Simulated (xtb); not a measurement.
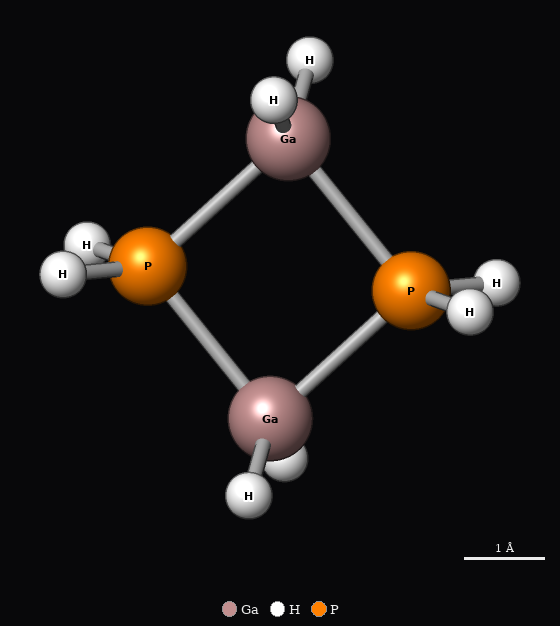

*The structure as given in the input (ball-and-stick view, seen at a tilt). Sticks mark near contacts.*

Energy and gradient calculation, with input and output: Ga2P2H8

System: Ga2P2H8, multiplicity 3.
Method: GFN2-xTB (xtb 6.7.1).

The geometry is that of the parent species in another charge or spin state. The geometry comes from this level: GFN2-xTB.

## Input (struc.xyz)
```
12
Ga2H8P2
Ga    -0.70220     0.74477    -1.46738
H     -1.03709     2.25932    -1.46061
H     -0.94902    -0.15555    -2.70628
P      1.54083     0.35282    -0.55642
Ga     0.70134    -0.74243     1.46883
H      0.95789     0.14245     2.71641
H      1.03050    -2.25819     1.44473
P     -1.54155    -0.34121     0.56346
H      2.41937    -0.36675    -1.33872
H      2.35355     1.45367    -0.38686
H     -2.33849    -1.45154     0.38048
H     -2.43515     0.36263     1.34237
```

Hardware: 1 thread of Arm Neoverse N1, 98 GiB of memory available, shared host.

Run as:
```bash
xtb struc.xyz --gfn2 --grad --chrg 0 -u 2 --json -P 1 > struc.out 2> xtb.err
```

## Log
```
* xtb version 6.7.1
   ID    Z sym.   atoms
    1   31 Ga     1, 5
    2    1 H      2, 3, 6, 7, 9-12
    3   15 P      4, 8

           -------------------------------------------------
          |                Calculation Setup                |
           -------------------------------------------------

          program call               : xtb struc.xyz --gfn2 --grad --chrg 0 -u 2 --json -P 1
          coordinate file            : struc.xyz
          omp threads                :                     1

           -------------------------------------------------
          |                 G F N 2 - x T B                 |
           -------------------------------------------------

      * Hamiltonian:
        H0-scaling (s, p, d)           1.850000    2.230000    2.230000
        zeta-weighting                 0.500000
      * Dispersion:
        s8                             2.700000
        a1                             0.520000
        a2                             5.000000
        s9                             5.000000
      * Repulsion:
        kExp                           1.500000    1.000000
        rExp                           1.000000
      * Coulomb:
        alpha                          2.000000
        third order                    shell-resolved
        anisotropic                    true
        a3                             3.000000
        a5                             4.000000
        cn-shift                       1.200000
        cn-exp                         4.000000
        max-rad                        5.000000

          ...................................................
          :                      SETUP                      :
          :.................................................:
          :  # basis functions                  48          :
          :  # atomic orbitals                  44          :
          :  # shells                           20          :
          :  # electrons                        24          :
          :  max. iterations                   250          :
          :  Hamiltonian                  GFN2-xTB          :
          :  restarted?                      false          :
          :  GBSA solvation                  false          :
          :  PC potential                    false          :
          :  electronic temp.          300.0000000     K    :
          :  accuracy                    1.0000000          :
          :  -> integral cutoff          0.2500000E+02      :
          :  -> integral neglect         0.1000000E-07      :
          :  -> SCF convergence          0.1000000E-05 Eh   :
          :  -> wf. convergence          0.1000000E-03 e    :
          :  Broyden damping             0.4000000          :
          :  net charge                          0          :
          :  unpaired electrons                  2          :
          ...................................................

 iter      E             dE          RMSdq      gap      omega  full diag
   1    -11.2935784 -0.112936E+02  0.138E+01    0.69       0.0  T
   2    -11.3940259 -0.100447E+00  0.778E+00    0.66       1.0  T
   3    -11.3956291 -0.160325E-02  0.233E+00    0.71       1.0  T
   4    -11.3849701  0.106590E-01  0.238E+00    0.71       1.0  T
   5    -11.3630375  0.219326E-01  0.293E+00    0.75       1.0  T
   6    -11.3953663 -0.323288E-01  0.918E-01    0.70       1.0  T
   7    -11.3967601 -0.139384E-02  0.111E+00    0.70       1.0  T
   8    -11.3978417 -0.108161E-02  0.778E-01    0.70       1.0  T
   9    -11.3992245 -0.138272E-02  0.122E-01    0.69       1.0  T
  10    -11.3992421 -0.176697E-04  0.473E-02    0.69       1.0  T
  11    -11.3992452 -0.309042E-05  0.182E-02    0.70       1.6  T
  12    -11.3992458 -0.582297E-06  0.998E-03    0.70       2.9  T
  13    -11.3992460 -0.140824E-06  0.413E-03    0.70       7.0  T
  14    -11.3992460 -0.306905E-07  0.786E-04    0.70      36.7  T
  15    -11.3992460 -0.751692E-09  0.496E-04    0.70      58.2  T

   *** convergence criteria satisfied after 15 iterations ***

         #    Occupation            Energy/Eh            Energy/eV
      -------------------------------------------------------------
         1        2.0000           -0.6860440             -18.6682
       ...           ...                  ...                  ...
         7        2.0000           -0.4704636             -12.8020
         8        2.0000           -0.4545798             -12.3697
         9        2.0000           -0.4439570             -12.0807
        10        2.0000           -0.4406329             -11.9902
        11        1.5990           -0.4140318             -11.2664
        12        1.4010           -0.4132690             -11.2456
        13        1.0000           -0.2454460              -6.6789 (HOMO)
        14        0.0000           -0.2199046              -5.9839 (LUMO)
        15                         -0.2078541              -5.6560
        16                         -0.2021074              -5.4996
        17                         -0.1992319              -5.4214
        18                         -0.1606805              -4.3723
       ...                                ...                  ...
        44                          1.5934774              43.3607
      -------------------------------------------------------------
                  HL-Gap            0.0255414 Eh            0.6950 eV
             Fermi-level           -0.3231629 Eh           -8.7937 eV

 transition dipole moment (au) for excitation:          12          13
     X       Y       Z
   0.0058  -0.0068   0.0128  total (au/Debye):    0.016   0.040
 dE (eV)             :    4.567
 oscillator strength :  0.38466E-04

 SCC (total)                   0 d,  0 h,  0 min,  0.020 sec
 SCC setup                      ...        0 min,  0.000 sec (  0.883%)
 Dispersion                     ...        0 min,  0.000 sec (  0.264%)
 classical contributions        ...        0 min,  0.000 sec (  0.065%)
 integral evaluation            ...        0 min,  0.002 sec (  9.412%)
 iterations                     ...        0 min,  0.010 sec ( 50.146%)
 molecular gradient             ...        0 min,  0.004 sec ( 20.258%)
 printout                       ...        0 min,  0.004 sec ( 18.888%)

         :::::::::::::::::::::::::::::::::::::::::::::::::::::
         ::                     SUMMARY                     ::
         :::::::::::::::::::::::::::::::::::::::::::::::::::::
         :: total energy             -11.333864278028 Eh    ::
         :: gradient norm              0.078327094854 Eh/a0 ::
         :: HOMO-LUMO gap              0.695015964706 eV    ::
         ::.................................................::
         :: SCC energy               -11.399218824505 Eh    ::
         :: -> isotropic ES            0.022739765956 Eh    ::
         :: -> anisotropic ES         -0.002021917857 Eh    ::
         :: -> anisotropic XC          0.003135658074 Eh    ::
         :: -> dispersion             -0.010267229275 Eh    ::
         :: repulsion energy           0.065354546477 Eh    ::
         :: add. restraining           0.000000000000 Eh    ::
         :: total charge              -0.000000000004 e     ::
         :::::::::::::::::::::::::::::::::::::::::::::::::::::

           -------------------------------------------------
          |                Property Printout                |
           -------------------------------------------------

    * Orbital Energies and Occupations

         #    Occupation            Energy/Eh            Energy/eV
      -------------------------------------------------------------
         1        2.0000           -0.6860440             -18.6682
         2        2.0000           -0.6852792             -18.6474
         3        2.0000           -0.5818578             -15.8332
         4        2.0000           -0.5744973             -15.6329
         5        2.0000           -0.4985361             -13.5659
         6        2.0000           -0.4966780             -13.5153
         7        2.0000           -0.4704636             -12.8020
         8        2.0000           -0.4545798             -12.3697
         9        2.0000           -0.4439570             -12.0807
        10        2.0000           -0.4406329             -11.9902
        11        1.5990           -0.4140318             -11.2664
        12        1.4010           -0.4132690             -11.2456
        13        1.0000           -0.2454460              -6.6789 (HOMO)
        14        0.0000           -0.2199046              -5.9839 (LUMO)
        15                         -0.2078541              -5.6560
        16                         -0.2021074              -5.4996
        17                         -0.1992319              -5.4214
        18                         -0.1606805              -4.3723
        19                         -0.1449801              -3.9451
        20                         -0.1277332              -3.4758
        21                         -0.1189941              -3.2380
        22                         -0.1149435              -3.1278
        23                         -0.0981994              -2.6721
        24                         -0.0733924              -1.9971
       ...                                ...                  ...
        44                          1.5934774              43.3607
      -------------------------------------------------------------
                  HL-Gap            0.0255414 Eh            0.6950 eV
             Fermi-level           -0.3231629 Eh           -8.7937 eV

     #   Z          covCN         q      C6AA      α(0)
     1  31          3.617     0.069   217.013    33.036
     2   1          0.905    -0.038     3.817     3.056
     3   1          0.905    -0.038     3.822     3.059
     4  15          3.807    -0.192   169.038    23.355
     5  31          3.617     0.068   217.021    33.037
     6   1          0.905    -0.038     3.815     3.056
     7   1          0.905    -0.038     3.826     3.060
     8  15          3.807    -0.191   169.026    23.354
     9   1          0.977     0.100     1.780     2.085
    10   1          0.977     0.099     1.786     2.088
    11   1          0.977     0.099     1.787     2.089
    12   1          0.977     0.100     1.778     2.084

 Mol. C6AA /au·bohr⁶  :       4645.563655
 Mol. C8AA /au·bohr⁸  :     301026.333293
 Mol. α(0) /au        :        133.358482

Wiberg/Mayer (AO) data.
largest (>0.10) Wiberg bond orders for each atom

 ---------------------------------------------------------------------------
     #   Z sym  total        # sym  WBO       # sym  WBO       # sym  WBO
 ---------------------------------------------------------------------------
     1  31      3.012 --     2      0.770     3      0.769     8      0.615
                             4      0.613
     2   1      0.965 --     1      0.770     3      0.107
     3   1      0.965 --     1      0.769     2      0.107
     4  15      3.429 --    10      0.860     9      0.859     5      0.615
                             1      0.613     8      0.278
     5  31      3.013 --     6      0.770     7      0.769     4      0.615
                             8      0.614
     6   1      0.965 --     5      0.770     7      0.107
     7   1      0.965 --     5      0.769     6      0.107
     8  15      3.430 --    12      0.860    11      0.860     1      0.615
                             5      0.614     4      0.278
     9   1      0.983 --     4      0.859
    10   1      0.983 --     4      0.860
    11   1      0.983 --     8      0.860
    12   1      0.983 --     8      0.860
 ---------------------------------------------------------------------------

Topologies differ in total number of bonds
Writing topology from bond orders to xtbtopo.mol

molecular dipole:
                 x           y           z       tot (Debye)
 q only:       -0.002      -0.001      -0.002
   full:       -0.002      -0.001      -0.003       0.010
molecular quadrupole (traceless):
                xx          xy          yy          xz          yz          zz
 q only:        4.698       2.092      -1.704      -3.590       0.708      -2.994
  q+dip:        4.679       2.628      -0.191      -4.799       2.821      -4.487
   full:        6.844       2.584      -3.720      -4.216      -0.677      -3.123

           -------------------------------------------------
          | TOTAL ENERGY              -11.333864278028 Eh   |
          | GRADIENT NORM               0.078327094854 Eh/α |
          | HOMO-LUMO GAP               0.695015964706 eV   |
           -------------------------------------------------

------------------------------------------------------------------------
------------------------------------------------------------------------
 total:
 *  cpu-time:     0 d,  0 h,  0 min,  0.032 sec
 * ratio c/w:     0.979 speedup
 SCF:
 *  cpu-time:     0 d,  0 h,  0 min,  0.020 sec
 * ratio c/w:     0.978 speedup
```

## Summary

| quantity | value |
| --- | --- |
| outcome | converged |
| electrons treated | 24 |
| total energy | −11.333864 hartree |
| dispersion energy | −0.010267 hartree |
| basis functions | 48 |
| largest force | 2.277 eV/Å |
| dipole moment | 0.01 D |
| peak memory | 0.072 GiB |
